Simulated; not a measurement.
# Atomic calculation, with input and output: Db

System: the neutral dubnium atom in the configuration [Rn] 5f14 6d5 (6d3/2: 4, 6d5/2: 1).
Method: Dirac Kohn-Sham, PBEsol, spin-unpolarised, spherical densities, finite nucleus (the in-house radial solver).

Input:
```
Z 105
configuration [Rn] 5f14 6d5
relativity Dirac
functional pbe_sol,pbe_sol
spin unpolarised
j_filling energy
nucleus finite rms 5.9599 fm
c 137.035999084
```

Energies in input and log are in hartree, lengths in bohr (the nuclear radius in fm).

The program's output:
```
1s1/2   1   2.0000       -5917.51071158
2s1/2   1   2.0000       -1165.83501297
2p1/2   1   2.0000       -1132.11244316
2p3/2   1   4.0000        -854.00945971
3s1/2   1   2.0000        -306.21008052
3p1/2   1   2.0000        -290.12709480
3p3/2   1   4.0000        -223.89200993
3d3/2   1   4.0000        -198.63561861
3d5/2   1   6.0000        -186.44052827
4s1/2   1   2.0000         -83.85065426
4p1/2   1   2.0000         -76.18627571
4p3/2   1   4.0000         -57.81417001
4d3/2   1   4.0000         -45.78470314
4d5/2   1   6.0000         -42.62854297
4f5/2   1   6.0000         -26.78070780
4f7/2   1   8.0000         -25.87927142
5s1/2   1   2.0000         -20.01566646
5p1/2   1   2.0000         -16.73263321
5p3/2   1   4.0000         -11.75517717
5d3/2   1   4.0000          -6.96044781
5d5/2   1   6.0000          -6.23513390
5f5/2   1   6.0000          -0.82563917
5f7/2   1   8.0000          -0.70336088
6s1/2   1   2.0000          -2.96591954
6p1/2   1   2.0000          -1.92563104
6p3/2   1   4.0000          -1.10287781
6d3/2   1   4.0000          -0.09116725
6d5/2   1   1.0000          -0.05658615
Etot -39709.91014951003
Ekin 53100.88791676362
Encl -106688.31395059987
Eh 14485.64110098646
Exc -608.1252166602462
err 4.903515911430757e-09
it 16
```

Orbitals:

```
orbital  occupation  energy (eV)  ⟨r⟩ (bohr)  outer maximum (bohr)
     1s           2    −161023.7     0.01107               0.00622
     2s           2     −31724.0     0.04548                0.0391
  2p1/2           2     −30806.3     0.03593                0.0265
  2p3/2           4     −23238.8     0.04810                0.0373
     3s           2      −8332.4      0.1195                 0.112
  3p1/2           2      −7894.8      0.1111                 0.102
  3p3/2           4      −6092.4      0.1328                 0.123
  3d3/2           4      −5405.2      0.1136                0.0937
  3d5/2           6      −5073.3      0.1197                0.0990
     4s           2      −2281.7      0.2571                 0.247
  4p1/2           2      −2073.1      0.2532                 0.242
  4p3/2           4      −1573.2      0.2938                 0.281
  4d3/2           4      −1245.9      0.2862                 0.267
  4d5/2           6      −1160.0      0.2975                 0.278
  4f5/2           6     −728.740      0.2782                 0.229
  4f7/2           8     −704.211      0.2835                 0.234
     5s           2     −544.654      0.5161                 0.498
  5p1/2           2     −455.318      0.5282                 0.505
  5p3/2           4     −319.875      0.6119                 0.581
  5d3/2           4     −189.403      0.6597                 0.609
  5d5/2           6     −169.667      0.6871                 0.632
     6s           2      −80.707       1.116                  1.02
  6p1/2           2      −52.399       1.225                  1.10
  6p3/2           4      −30.011       1.505                  1.31
  5f5/2           6      −22.467      0.8912                 0.716
  5f7/2           8      −19.139      0.9190                 0.731
  6d3/2           4       −2.481       2.619                  1.81
  6d5/2           1       −1.540       3.011                  1.98
```

Slater integrals of the outer shells (hartree):

```
       integral   value
F0(6d5/2,6d5/2)  0.3079
F2(6d5/2,6d5/2)  0.1487
F4(6d5/2,6d5/2)  0.0946
F0(6d5/2,6d3/2)  0.3279
F2(6d5/2,6d3/2)  0.1590
F4(6d5/2,6d3/2)  0.1015
G0(6d5/2,6d3/2)  0.3233
G2(6d5/2,6d3/2)  0.1581
```

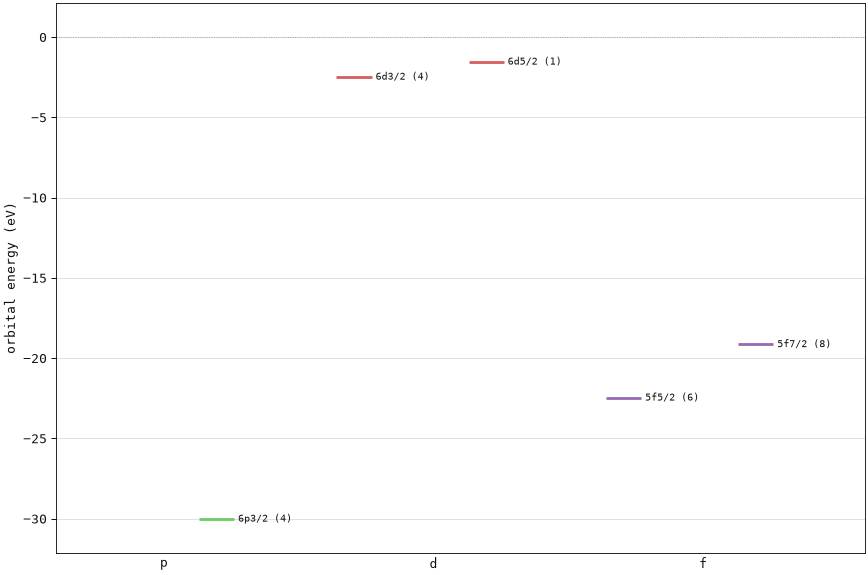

Fig. 1: The outer levels are drawn by angular momentum (occupations in brackets, the lower j at the left of each column). The highest occupied level is 6d5/2 at −1.54 eV. From the top down the occupied levels run 6d5/2 (−1.54 eV), 6d3/2 (−2.48 eV), 5f7/2 (−19.1 eV), 5f5/2 (−22.5 eV), 6p3/2 (−30.0 eV). Spin-orbit splittings: 6d 0.941 eV, 5f 3.33 eV.

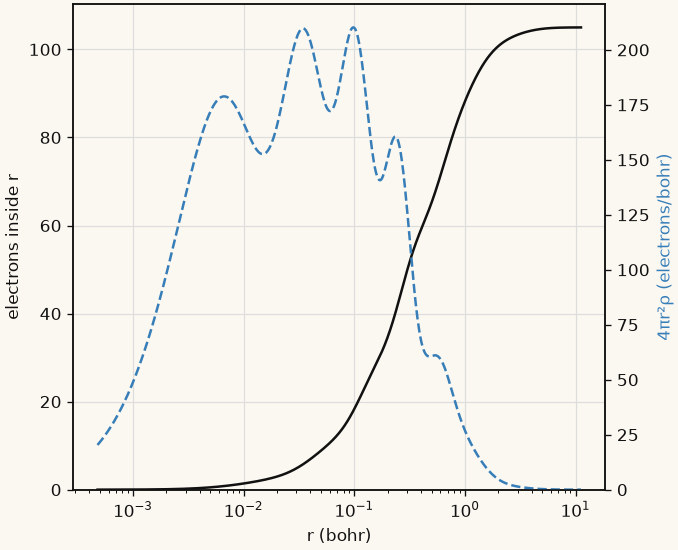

Fig. 2: The number of electrons inside radius r (solid) and the radial density 4πr²ρ (dashed). The count levels off at 105 electrons. Half of them lie within 0.323 bohr, 90 % within 1.31 bohr and 99 % within 3.55 bohr. The radial density has minima at 0.0149, 0.0603, 0.171 and 0.475 bohr, where the count stands at 2.2, 10.7, 30.4 and 63.7; these part the shells that the density resolves.

Summary:

| quantity | value |
| --- | --- |
| outcome | converged |
| total energy | −39709.9101 hartree |
| kinetic energy | 53100.8879 hartree |
| electron–nucleus energy | −106688.3140 hartree |
| Hartree energy | 14485.6411 hartree |
| exchange–correlation energy | −608.125217 hartree |
| radius at density 0.001 e/bohr³ | 4.85 bohr |
| SCF iterations | 16 |
| hardware | 1 CPU thread, shared host |

Timing: the run behind this took 0.3 s (wall time) on one thread (processor not recorded).
